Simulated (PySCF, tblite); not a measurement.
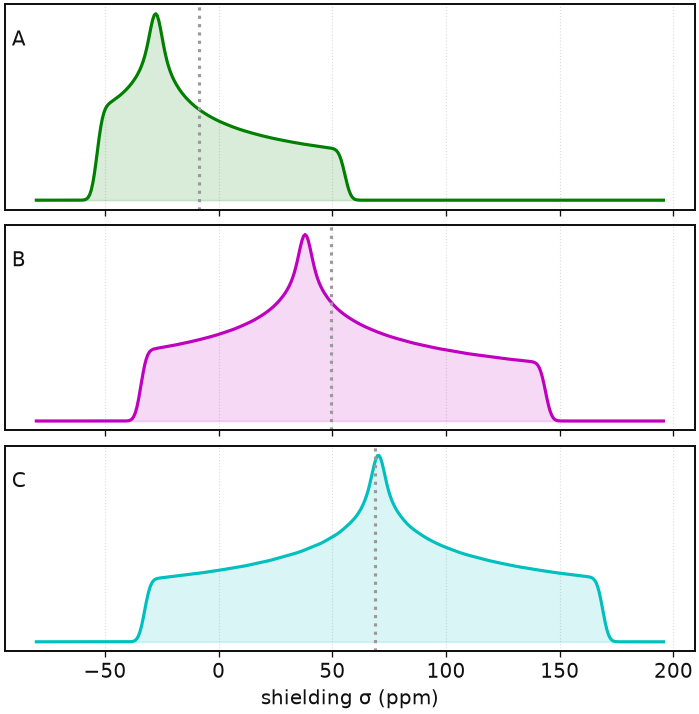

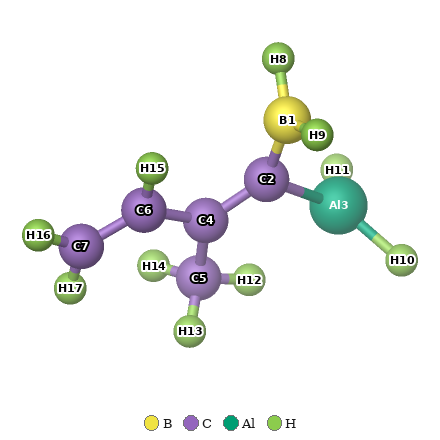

Static powder patterns (¹³C) from GIAO shielding tensors of C₅H₁₀AlB, SMILES B/[C]([AlH2])=C(/C)C=C, singlet, PBE0/pcSseg-1 in PySCF, at a GFN2-xTB geometry (a minimum by its frequencies); absolute shielding, one fixed geometry of the isolated molecule without any motion, no dipolar terms. The dotted line is the isotropic value; skew is 3(σiso − σ22)/span.

### The panels belong to C2, C4 and C7. Which is which?

panel A: C2, σ11, σ22, σ33 = −53, −28, 56 ppm, isotropic −9, span 109 ppm, skew 0.53; panel B: C4, σ11, σ22, σ33 = −34, 38, 144 ppm, isotropic 49, span 178 ppm, skew 0.19; panel C: C7, σ11, σ22, σ33 = −33, 70, 169 ppm, isotropic 69, span 201 ppm, skew −0.02.

Known limits of this run: the tight-binding geometry is rougher than a DFT one and adds to the error; one conformer of a flexible molecule.

Wall time of the runs with 17 atoms in the input: PBE0/pcSseg-1 NMR shielding in PySCF, 25 s. They ran on one thread of Arm Neoverse V1. The hosts were shared with other jobs.
